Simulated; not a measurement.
# States layer by layer in Se/W(100)

The density of states of Se/W(100), projected onto the atoms of each layer (PBE, 6 × 6 k-points in the plane). Symbols along the top name the layers, the dashed line is the Fermi level. The brightest or darkest 1 % of values share one colour.

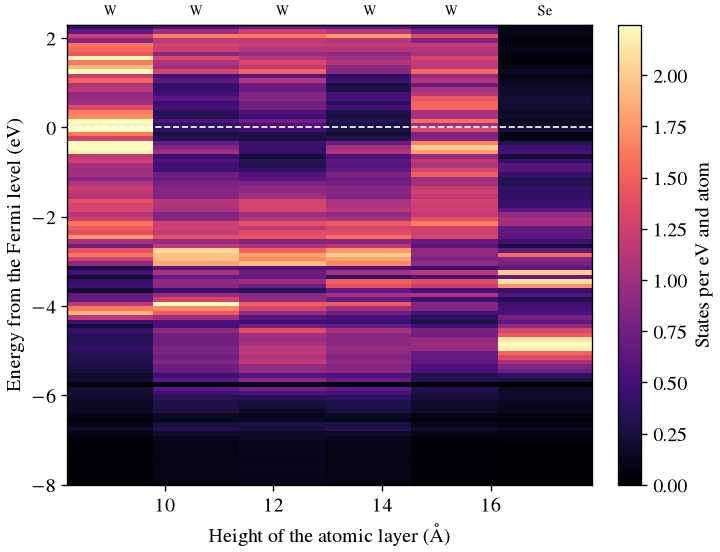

Within 1 eV of the Fermi level the W layer at 9.0 Å has the most states, 1.57 per eV and atom, and the Se layer at 17.0 Å (one atom a cell, where full layers have four) the fewest, 0.27. There is one Se atom to 39.9 Å² of surface. Se sits on the upper face alone, in hollows; whether it would rather sit elsewhere isn't told here. The lower face is bare. Only some of the empty bands were computed, so the map stops below the last of them and may lack states near its top. Spin–orbit coupling is left out.

Measured cost: 7.7 min on 4 threads of Arm Neoverse V2, shared host (relaxation of atoms and DOS, PBE, W20Se, 21 atoms, k-mesh 6×6×1, cutoff 420 eV).
